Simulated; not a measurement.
# LuGeO: what a guessed cell relaxes into, part 2 of 3

The task: take a trial cell of LuGeO to zero force and stress.

DFT PBE, scalar-relativistic, plane waves, PAW. The steps go on from the part before.

### Step 3. Rough relaxation on the coarse mesh

input.yaml reads:

```yaml
crystal:
  lattice:
    - [3.35841062, 0.0, 0.0]
    - [0.0, 3.35841062, 0.0]
    - [0.0, 0.0, 4.43417813]
  atoms:
    - { symbol: Lu, position: [0.5, 0.5, 0.5] }
    - { symbol: Ge, position: [0.5, 0.5, 0.0] }
    - { symbol: O, position: [0.0, 0.0, 0.5] }
basis:
  ecutwfc: 420
kpoints:
  mp_grid: { grid: [6, 6, 4] }
hamiltonian:
  xc: pbe
scf:
  occupations: { method: gaussian, width: 0.1 }
  lower_state_search: "off"
output:
  forces: true
  stress: true
  eigenvalues: true
relax:
  adjacent_minimum: "off"
  f_tol: 0.04
  max_steps: 70
  cell: { stress_tol: 0.4 }
```

Started as:

```
$ dft run input.yaml --threads 1 --pin off --max-ram 2048MiB --backend cpu --events-out ev --progress --plain --runs-dir out
```

What it wrote:

```text
Warning: RAYON_NUM_THREADS=1 ignored (pool sized by the plan → 1); use --threads N
Engine: dft, aarch64-unknown-linux-gnu
Pseudopotentials: kind: paw
Pseudopotential: Lu, paw, valence charge 25, recommended cutoff 420 eV (normal), Lu.paw
Pseudopotential: Ge, paw, valence charge 14, recommended cutoff 420 eV (normal), Ge.paw
Pseudopotential: O, paw, valence charge 6, recommended cutoff 420 eV (normal), O.paw
Functional definition: PBE
  parameter kappa = 0.804
  parameter beta = 0.06672455060314922
  exchange = pbe_x(kappa = kappa, mu = beta*pi^2/3)
  correlation = pbe_c(beta = beta)
Crystal: 3 atoms, lattice volume = 50.013 Å³
Basis set: ecut = 420 eV, 1007 PW (Γ), exchange–correlation on 48×48×60 points (8 copies of the dense FFT grid, shifted against one another)
Bands: 27, of which v1, the nominal top of the filled ones, is band 23 counted from 1 (22 counted from 0)
Symmetry: 16 space group operations
Space group: P4/mmm (ITA 123), of the structure as read, at distance tolerance 3.7e-5 Å
k-points: 30 of 144
Non-local potential: Lu, projectors of the file, l = 0: 3, l = 1: 2, l = 2: 2, l = 3: 3
Non-local potential: Ge, projectors of the file, l = 0: 2, l = 1: 2, l = 2: 3, l = 3: 1
Non-local potential: O, projectors of the file, l = 0: 2, l = 1: 2, l = 2: 1
PAW form: soft (Blöchl's): semilocal exchange-correlation on the pseudo side does not see the compensation charge
PAW one-centre angular grid: Lu, 590 points (default); XC on 64 Gauss nodes
PAW one-centre angular grid: Ge, 590 points (default); XC on 64 Gauss nodes
PAW one-centre angular grid: O, 110 points (default); XC on 64 Gauss nodes
Initial density: superposition of atomic densities (neutral atoms: chi_scale 0, normalization atom), corrected by the library's trained network
Initial wavefunctions: pseudopotential atomic-orbital guess
Functional: x = pbe(κ = 0.804, μ = 0.2195149727645171), c = pbe(β = 0.06672455060314922)
SCF iter   1: F=—  HF=-19592.605793 eV  |F-HF|=—  |Δ(HF+E_count)|=         —  Δρ=3.91e-3  dr2=6.11e-3  ethr=1.77e-3  ⟨swp⟩=5.8  Hψ=4101  notcnv=0
preconditioner: auto → LDOS  [metal: Δε(μ)=0.061 eV  Ē_g=16.229 eV  σ=0.100 eV  W_gap=0.33  n_scr=18 (ndim 8)  ℏωp=34.4 eV  f_vac=0.026  D(μ)=2.61/eV (n_scr^D=28)  β→1.0]
SCF iter   2: F=—  HF=-19592.604786 eV  |F-HF|=—  |Δ(HF+E_count)|=   1.01e-3  Δρ=2.07e-3  dr2=1.11e-3  ethr=1.36e-5  ⟨swp⟩=3.2  Hψ=2235  notcnv=0  defer=2
SCF iter   3: F=—  HF=-19592.605106 eV  |F-HF|=—  |Δ(HF+E_count)|=   3.20e-4  Δρ=1.26e-3  dr2=8.94e-4  ethr=2.47e-6  ⟨swp⟩=3.2  Hψ=1832  notcnv=0  defer=2
SCF iter   4: F=—  HF=-19592.604711 eV  |F-HF|=—  |Δ(HF+E_count)|=   3.95e-4  Δρ=6.76e-4  dr2=2.39e-4  ethr=1.99e-6  ⟨swp⟩=3.1  Hψ=1693  notcnv=0  defer=2
SCF iter   5: F=—  HF=-19592.604677 eV  |F-HF|=—  |Δ(HF+E_count)|=   3.42e-5  Δρ=5.43e-4  dr2=1.55e-4  ethr=5.32e-7  ⟨swp⟩=2.5  Hψ=1671  notcnv=0  defer=2
SCF iter   6: F=—  HF=-19592.604656 eV  |F-HF|=—  |Δ(HF+E_count)|=   2.08e-5  Δρ=3.76e-4  dr2=7.50e-5  ethr=3.44e-7  ⟨swp⟩=2.8  Hψ=1468  notcnv=0  defer=2
SCF iter   7: F=—  HF=-19592.604623 eV  |F-HF|=—  |Δ(HF+E_count)|=   3.28e-5  Δρ=1.15e-4  dr2=7.22e-6  ethr=1.67e-7  ⟨swp⟩=2.1  Hψ=1332  notcnv=0  defer=2
SCF iter   8: F=—  HF=-19592.604622 eV  |F-HF|=—  |Δ(HF+E_count)|=   1.09e-6  Δρ=3.82e-5  dr2=7.45e-7  ethr=1.60e-8  ⟨swp⟩=2.0  Hψ=1457  notcnv=0  defer=2
SCF iter   9: F=-19592.604622 eV  HF=-19592.604622 eV  |F-HF|=7.92e-8  |Δ(HF+E_count)|=   8.98e-8  Δρ=1.34e-5  dr2=8.75e-8  ethr=2.22e-10  ⟨swp⟩=8.4  Hψ=5566  notcnv=0
SCF 1 converged in 9 iterations: F = -19592.604622 eV  dr2 = 8.75e-8
relax step   1: F+E_penalty+E_count = -19592.60462184 eV  Δ(F+E_penalty+E_count) = +0.000e0 eV  max|allowed force component| = 3.366e-29 eV/Å  Δτ_max = 0.0000 Å  P = +26.562 GPa  Ω = 50.013 Å³  (9 SCF iters, dr2 threshold 1.00e-7 eV, accepted)
Crystal: 3 atoms, lattice volume = 51.487 Å³
Basis set: ecut = 420 eV, 1023 PW (Γ), exchange–correlation on 48×48×60 points (8 copies of the dense FFT grid, shifted against one another)
Initial density: handed on by an earlier stage of this run
Initial wavefunctions: those handed on with the density
iter 1 solved again at ethr=1.39e-4 eV; its pass at ethr=3.10e-3 eV (dr2=6.26e-2 eV) is discarded
SCF iter   1: F=—  HF=-19594.234863 eV  |F-HF|=—  |Δ(HF+E_count)|=         —  Δρ=1.03e-2  dr2=6.24e-2  ethr=1.39e-4  ⟨swp⟩=2.0  Hψ=6232  notcnv=0
preconditioner: auto → LDOS  [metal: Δε(μ)=0.054 eV  Ē_g=16.184 eV  σ=0.100 eV  W_gap=0.29  n_scr=14 (ndim 8)  ℏωp=33.9 eV  f_vac=0.028  D(μ)=2.49/eV (n_scr^D=20)  β→1.0]
SCF iter   2: F=—  HF=-19594.228587 eV  |F-HF|=—  |Δ(HF+E_count)|=   6.28e-3  Δρ=5.78e-3  dr2=1.32e-2  ethr=1.39e-4  ⟨swp⟩=3.7  Hψ=1920  notcnv=0
SCF iter   3: F=—  HF=-19594.226500 eV  |F-HF|=—  |Δ(HF+E_count)|=   2.09e-3  Δρ=4.08e-3  dr2=7.87e-3  ethr=2.94e-5  ⟨swp⟩=3.0  Hψ=2459  notcnv=0  defer=7
SCF iter   4: F=—  HF=-19594.223176 eV  |F-HF|=—  |Δ(HF+E_count)|=   3.32e-3  Δρ=2.25e-3  dr2=2.74e-3  ethr=1.75e-5  ⟨swp⟩=3.0  Hψ=1886  notcnv=0  defer=7
SCF iter   5: F=—  HF=-19594.222764 eV  |F-HF|=—  |Δ(HF+E_count)|=   4.13e-4  Δρ=5.25e-4  dr2=1.14e-4  ethr=6.08e-6  ⟨swp⟩=2.3  Hψ=1534  notcnv=0  defer=2
SCF iter   6: F=—  HF=-19594.222872 eV  |F-HF|=—  |Δ(HF+E_count)|=   1.09e-4  Δρ=2.46e-4  dr2=4.07e-5  ethr=2.54e-7  ⟨swp⟩=2.7  Hψ=1738  notcnv=0  defer=2
SCF iter   7: F=—  HF=-19594.222864 eV  |F-HF|=—  |Δ(HF+E_count)|=   8.30e-6  Δρ=1.09e-4  dr2=7.76e-6  ethr=9.06e-8  ⟨swp⟩=2.7  Hψ=1716  notcnv=0  defer=2
SCF iter   8: F=—  HF=-19594.222863 eV  |F-HF|=—  |Δ(HF+E_count)|=   9.07e-7  Δρ=4.74e-5  dr2=7.14e-7  ethr=1.72e-8  ⟨swp⟩=2.6  Hψ=1568  notcnv=0  defer=2
SCF iter   9: F=-19594.222862 eV  HF=-19594.222863 eV  |F-HF|=4.38e-7  |Δ(HF+E_count)|=   3.08e-7  Δρ=2.21e-5  dr2=2.84e-7  ethr=6.67e-10  ⟨swp⟩=10.6  Hψ=5314  notcnv=0
SCF 2 converged in 9 iterations: F = -19594.222862 eV  dr2 = 2.84e-7
relax step   2: F+E_penalty+E_count = -19594.22286209 eV  Δ(F+E_penalty+E_count) = -1.618e0 eV  max|allowed force component| = 9.887e-29 eV/Å  Δτ_max = 0.0000 Å  P = +17.844 GPa  Ω = 51.487 Å³  energy of the carried Pulay correction = -3.214e-3 eV  (9 SCF iters, dr2 threshold 3.00e-7 eV, accepted)
Crystal: 3 atoms, lattice volume = 52.374 Å³
Basis set: ecut = 420 eV, 1033 PW (Γ), exchange–correlation on 48×48×60 points (8 copies of the dense FFT grid, shifted against one another)
iter 1 solved again at ethr=9.67e-5 eV; its pass at ethr=3.10e-3 eV (dr2=4.35e-2 eV) is discarded
SCF iter   1: F=—  HF=-19595.478463 eV  |F-HF|=—  |Δ(HF+E_count)|=         —  Δρ=8.56e-3  dr2=4.26e-2  ethr=9.67e-5  ⟨swp⟩=2.2  Hψ=6380  notcnv=0
preconditioner: auto → LDOS  [insulator: Δε(μ)=0.160 eV  Ē_g=16.179 eV  σ=0.100 eV  W_gap=0.66  n_scr=16 (ndim 8)  ℏωp=33.6 eV  f_vac=0.024  D(μ)=0.77/eV (n_scr^D=2)  ε∞_Penn≈5.3  β→1.0]
SCF iter   2: F=—  HF=-19595.472191 eV  |F-HF|=—  |Δ(HF+E_count)|=   6.27e-3  Δρ=5.26e-3  dr2=9.32e-3  ethr=9.47e-5  ⟨swp⟩=3.0  Hψ=1710  notcnv=0
SCF iter   3: F=—  HF=-19595.470714 eV  |F-HF|=—  |Δ(HF+E_count)|=   1.48e-3  Δρ=2.06e-3  dr2=1.64e-3  ethr=2.07e-5  ⟨swp⟩=3.4  Hψ=2416  notcnv=0  defer=7
SCF iter   4: F=—  HF=-19595.469182 eV  |F-HF|=—  |Δ(HF+E_count)|=   1.53e-3  Δρ=1.13e-3  dr2=6.32e-4  ethr=3.65e-6  ⟨swp⟩=4.0  Hψ=2241  notcnv=0  defer=7
SCF iter   5: F=—  HF=-19595.469063 eV  |F-HF|=—  |Δ(HF+E_count)|=   1.19e-4  Δρ=3.19e-4  dr2=4.64e-5  ethr=1.41e-6  ⟨swp⟩=2.6  Hψ=1327  notcnv=0  defer=7
SCF iter   6: F=—  HF=-19595.469305 eV  |F-HF|=—  |Δ(HF+E_count)|=   2.43e-4  Δρ=5.76e-5  dr2=1.23e-6  ethr=1.03e-7  ⟨swp⟩=2.9  Hψ=1804  notcnv=0  defer=7
SCF iter   7: F=-19595.469305 eV  HF=-19595.469305 eV  |F-HF|=5.90e-8  |Δ(HF+E_count)|=   2.00e-7  Δρ=2.24e-5  dr2=1.65e-7  ethr=6.67e-10  ⟨swp⟩=11.7  Hψ=5691  notcnv=0
SCF 3 converged in 7 iterations: F = -19595.469305 eV  dr2 = 1.65e-7
relax step   3: F+E_penalty+E_count = -19595.46930502 eV  Δ(F+E_penalty+E_count) = -1.246e0 eV  max|allowed force component| = 2.630e-31 eV/Å  Δτ_max = 0.0000 Å  P = +11.085 GPa  Ω = 52.374 Å³  energy of the carried Pulay correction = -5.431e-3 eV  (7 SCF iters, dr2 threshold 3.00e-7 eV, accepted)
[... from here on, the SCF cycles and remarks between the steps are left out ...]
relax step   4: F+E_penalty+E_count = -19596.30724474 eV  Δ(F+E_penalty+E_count) = -8.379e-1 eV  max|allowed force component| = 1.972e-30 eV/Å  Δτ_max = 0.0000 Å  P = +7.111 GPa  Ω = 52.727 Å³  energy of the carried Pulay correction = -6.759e-3 eV  (7 SCF iters, dr2 threshold 3.00e-7 eV, accepted)
relax step   5: F+E_penalty+E_count = -19596.79137323 eV  Δ(F+E_penalty+E_count) = -4.841e-1 eV  max|allowed force component| = 2.235e-30 eV/Å  Δτ_max = 0.0000 Å  P = +4.894 GPa  Ω = 53.006 Å³  energy of the carried Pulay correction = -7.972e-3 eV  (8 SCF iters, dr2 threshold 3.00e-7 eV, accepted)
relax step   6: F+E_penalty+E_count = -19596.97530062 eV  Δ(F+E_penalty+E_count) = -1.839e-1 eV  max|allowed force component| = 1.920e-29 eV/Å  Δτ_max = 0.0000 Å  P = +0.217 GPa  Ω = 54.775 Å³  energy of the carried Pulay correction = -1.158e-2 eV  (7 SCF iters, dr2 threshold 3.00e-7 eV, accepted)
relax step   7: F+E_penalty+E_count = -19596.99222130 eV  Δ(F+E_penalty+E_count) = -1.692e-2 eV  max|allowed force component| = 2.419e-29 eV/Å  Δτ_max = 0.0000 Å  P = -0.088 GPa  Ω = 54.864 Å³  energy of the carried Pulay correction = -1.200e-2 eV  (5 SCF iters, dr2 threshold 3.00e-7 eV, accepted)
relax step   8: F+E_penalty+E_count = -19597.20403036 eV  Δ(F+E_penalty+E_count) = -2.118e-1 eV  max|allowed force component| = 6.311e-30 eV/Å  Δτ_max = 0.0000 Å  P = +3.717 GPa  Ω = 54.864 Å³  stress off target by 1.02e1 GPa  SCF on the basis re-selected at this cell (its energy is not comparable with the rows above)  (8 SCF iters)
relax step   9: F+E_penalty+E_count = -19597.28859914 eV  Δ(F+E_penalty+E_count) = -8.457e-2 eV  max|allowed force component| = 9.203e-30 eV/Å  Δτ_max = 0.0000 Å  P = +0.513 GPa  Ω = 57.265 Å³  energy of the carried Pulay correction = -4.717e-3 eV  (8 SCF iters, dr2 threshold 3.00e-7 eV, accepted)
relax step  10: F+E_penalty+E_count = -19597.30769226 eV  Δ(F+E_penalty+E_count) = -1.909e-2 eV  max|allowed force component| = 9.598e-30 eV/Å  Δτ_max = 0.0000 Å  P = +0.332 GPa  Ω = 57.959 Å³  energy of the carried Pulay correction = -6.253e-3 eV  (7 SCF iters, dr2 threshold 3.00e-7 eV, accepted)
relax step  11: F+E_penalty+E_count = -19597.30767804 eV  Δ(F+E_penalty+E_count) = +1.421e-5 eV  max|allowed force component| = 9.466e-30 eV/Å  Δτ_max = 0.0000 Å  P = -0.049 GPa  Ω = 58.437 Å³  energy of the carried Pulay correction = -7.475e-3 eV  (6 SCF iters, dr2 threshold 3.00e-7 eV, accepted)
Basis set: ecut = 420 eV, 1165 PW (Γ), exchange–correlation on 48×48×90 points (8 copies of the dense FFT grid, shifted against one another)
iter 1 solved again at ethr=2.26e-7 eV; its pass at ethr=3.10e-3 eV (dr2=1.02e-4 eV) is discarded
SCF iter   1: F=—  HF=-19597.311586 eV  |F-HF|=—  |Δ(HF+E_count)|=         —  Δρ=1.45e-3  dr2=6.45e-5  ethr=2.26e-7  ⟨swp⟩=4.1  Hψ=6773  notcnv=0
preconditioner: auto → LDOS  [metal: Δε(μ)=0.035 eV  Ē_g=16.259 eV  σ=0.100 eV  W_gap=0.20  n_scr=16 (ndim 8)  ℏωp=31.9 eV  f_vac=0.014  D(μ)=1.37/eV (n_scr^D=6)  β→1.0]
SCF iter   2: F=—  HF=-19597.319575 eV  |F-HF|=—  |Δ(HF+E_count)|=   7.99e-3  Δρ=4.74e-4  dr2=1.02e-4  ethr=1.43e-7  ⟨swp⟩=2.9  Hψ=1593  notcnv=0
SCF iter   3: F=—  HF=-19597.319556 eV  |F-HF|=—  |Δ(HF+E_count)|=   1.96e-5  Δρ=2.08e-4  dr2=2.11e-5  ethr=1.43e-7  ⟨swp⟩=2.9  Hψ=1577  notcnv=0
SCF iter   4: F=—  HF=-19597.319548 eV  |F-HF|=—  |Δ(HF+E_count)|=   7.61e-6  Δρ=8.43e-5  dr2=3.01e-6  ethr=4.70e-8  ⟨swp⟩=2.4  Hψ=1648  notcnv=0
SCF iter   5: F=—  HF=-19597.319547 eV  |F-HF|=—  |Δ(HF+E_count)|=   7.81e-7  Δρ=1.37e-5  dr2=9.62e-8  ethr=6.70e-9  ⟨swp⟩=2.1  Hψ=1362  notcnv=0
SCF iter   6: F=—  HF=-19597.319547 eV  |F-HF|=—  |Δ(HF+E_count)|=   1.50e-8  Δρ=4.00e-6  dr2=1.12e-8  ethr=2.14e-10  ⟨swp⟩=2.1  Hψ=1462  notcnv=0
SCF iter   7: F=-19597.319547 eV  HF=-19597.319547 eV  |F-HF|=1.05e-9  |Δ(HF+E_count)|=   1.56e-9  Δρ=1.22e-6  dr2=4.70e-10  ethr=4.27e-12  ⟨swp⟩=5.6  Hψ=4991  notcnv=0
SCF 12 converged in 7 iterations: F = -19597.319547 eV  dr2 = 4.70e-10
relax step  12: F+E_penalty+E_count = -19597.31954721 eV  Δ(F+E_penalty+E_count) = -1.187e-2 eV  max|allowed force component| = 2.209e-29 eV/Å  Δτ_max = 0.0000 Å  P = +0.063 GPa  Ω = 58.437 Å³  stress off target by 1.71e-1 GPa  SCF on the basis re-selected at this cell (its energy is not comparable with the rows above)  (7 SCF iters)
basis re-selected at this cell: Δ(F+E_penalty+E_count) = -1.187e-2 eV, ΔP = +0.113 GPa vs the last step (what re-selecting the basis moved, of the pressure what is left beyond the Pulay correction that the steps carried, after the strain that the cell walked since its last selection, with what the two solves' SCF thresholds leave and, on support functions, any second-order correction that the steps lacked; it is no measure of the basis error at this ecutwfc). The dense FFT grid was sized anew with the basis: this SCF ran on 24×24×45 points, the steps before it on 24×24×40, so part of this shift can come from that change (see relax.cell in the input reference). This SCF's stress stands 1.71e-1 GPa from its target on what of the cell is left free (relax.cell.stress_tol is 4.00e-1 GPa) and its largest allowed force component is 2.21e-29 eV/Å (relax.f_tol is 4.00e-2 eV/Å): within both
SCF converged after 7 iterations
Free energy (F): -19597.319547 eV
Harris-Foulkes:  -19597.319547 eV  (|F-HF|=1.05e-9)
Internal energy: -19597.312690 eV  (E = F + TS)
E sigma→0 (E₀):  -19597.316118 eV
Entropy (-TS):   -0.006858 eV (-2.286 meV/atom)
Fermi energy:    10.581737 eV
--- Per-component energies (eV) ---
  E_band       = -183.008154
  E_kinetic    = 705.759857
  E_local      = -10445.098199  (includes V_loc(G=0)·N_el)
  E_nonlocal   = 1039.759395
  E_hartree    = 4462.715943
  E_xc         = -367.916078
  E_vxc        = -417.447779  (∫ρ·V_xc dr)
  E_paw        = -9549.549598  (= ΣΔE_a)
  E_vpaw       = 8.584795  (= ΣTr[D̂ρ^β])
  E_aug_tail   = 0.002823  (compensation charges beyond the density's cutoff)
  E_ewald      = -5442.986833
  E_smearing   = -0.006858  (= −TS)
  E_closure    = 0.000000  (closes the sum)
  Σ components = -19597.319547   (vs F -19597.319547, Δ=0.00e0)
--- Forces (eV/Å), atoms counted from 1 ---
  atom   1  Lu     0.00000000    -0.00000000     0.00000000
  atom   2  Ge     0.00000000     0.00000000     0.00000000
  atom   3  O      0.00000000     0.00000000     0.00000000
  max |Σ_I F_I| component: 4.73e-29 eV/Å
--- Stress (GPa, compression-positive) ---
        0.009546       0.000000       0.000000
        0.000000       0.009546       0.000000
        0.000000       0.000000       0.170550
  P = ⅓ Tr σ = 0.0632 GPa (0.632 kbar)
--- Band table (eV; the first three rows and the last of 30) ---
  k-point 0: bands = ["-45.3222", "-16.1177", "-15.8147", "-15.8147", "-13.4877", "-13.4225", "-13.3860", "-13.3695", "-13.3695", "-8.6992", "1.4065", "5.3580", "5.3580", "5.5918", "5.9544", "6.0442", "6.0442", "6.0485", "6.4372", "7.8423", "7.8423", "10.1239", "10.5532", "12.7094", "15.4107", "15.6288", "15.6288"]
  k-point 1: bands = ["-45.3222", "-16.1212", "-15.8148", "-15.8148", "-13.4877", "-13.4225", "-13.3818", "-13.3693", "-13.3693", "-8.6985", "1.4695", "5.3580", "5.3580", "5.6395", "5.9544", "6.0446", "6.0446", "6.0485", "6.5949", "7.8430", "7.8430", "8.7342", "10.5573", "14.6687", "15.0048", "15.0048", "15.5120"]
  k-point 2: bands = ["-45.3222", "-16.1247", "-15.8148", "-15.8148", "-13.4877", "-13.4225", "-13.3776", "-13.3692", "-13.3692", "-8.6978", "1.5349", "5.3580", "5.3580", "5.6885", "5.9543", "6.0451", "6.0451", "6.0485", "7.1173", "7.4659", "7.8438", "7.8438", "10.5615", "14.7304", "14.7304", "15.3442", "16.8557"]
  k-point 29: bands = ["-45.2385", "-16.4755", "-16.4755", "-15.9639", "-13.4603", "-13.3978", "-13.3867", "-13.3867", "-13.3449", "-8.5107", "5.6546", "5.6546", "5.6583", "5.6684", "6.0186", "6.0186", "6.0532", "6.2039", "6.9411", "6.9411", "7.4531", "9.4482", "9.4482", "10.7013", "13.4952", "13.4952", "15.9014"]
--- Relaxed structure (10 steps of the walk, 10 accepted, 2 SCFs on fresh bases) ---
  F+E_penalty+E_count = -19597.31954721 eV   max|allowed force component| = 2.209e-29 eV/Å   (the final SCF, on the basis selected at the relaxed cell)
  cell:  # Å, volume = 58.4372 Å³
    - [3.118898409172846, -1.206942946794275e-33, 0.0]
    - [-1.3824982845098057e-33, 3.118898409172846, 0.0]
    - [0.0, 0.0, 6.007410240151769]
  atoms:
    - { symbol: Lu, position: [0.5, 0.5, 0.5] }
    - { symbol: Ge, position: [0.5, 0.5, 0.0] }
    - { symbol: O, position: [-2.0368544031358402e-35, -5.481236101461895e-36, 0.5] }
```

Wall time 46 s (1 thread of Arm Neoverse V1, shared host); peak memory 0.37 GiB.

Step by step:

```
step  energy from step 1 (eV/cell)  largest force component (eV/Å)  pressure (GPa)  volume (Å³)
   1                        0.0000                          0.0000           26.56        50.01
   2                       -1.6182                          0.0000           17.84        51.49
   3                       -2.8647                          0.0000           11.08        52.37
   4                       -3.7026                          0.0000            7.11        52.73
   5                       -4.1868                          0.0000            4.89        53.01
   6                       -4.3707                          0.0000            0.22        54.78
   7                       -4.3876                          0.0000           -0.09        54.86
   8                       -4.5994                          0.0000            3.72        54.86
   9                       -4.6840                          0.0000            0.51        57.26
  10                       -4.7031                          0.0000            0.33        57.96
  11                       -4.7031                          0.0000           -0.05        58.44
  12                       -4.7149                          0.0000            0.06        58.44
```

Step 1 is the start. Steps 8, 12 each repeat the geometry before them on a plane-wave basis chosen anew, so the energy can jump there without any move.

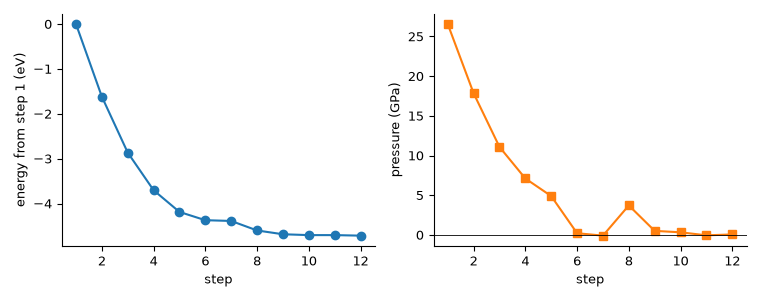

Energy and pressure along the relaxation.

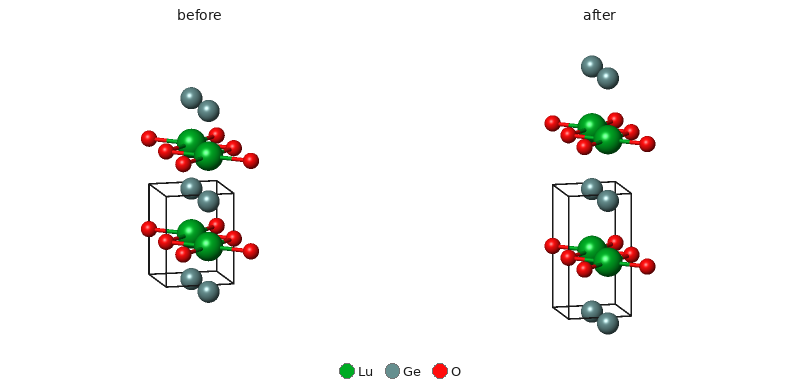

Before and after, at one scale.

|  | before | after | change |
| --- | --- | --- | --- |
| a (Å) | 3.358 | 3.119 | -7.1 % |
| b (Å) | 3.358 | 3.119 | -7.1 % |
| c (Å) | 4.434 | 6.007 | +35.5 % |
| volume (Å³/atom) | 16.67 | 19.48 | +16.8 % |
| shortest distance (Å) | 2.217 | 2.205 | -0.5 % |
| space group (0.01 Å) | P4/mmm | P4/mmm | same |

The run keeps the 16 symmetry operations of the start, so it could not have lowered the symmetry.

[end of part 2 of 3]
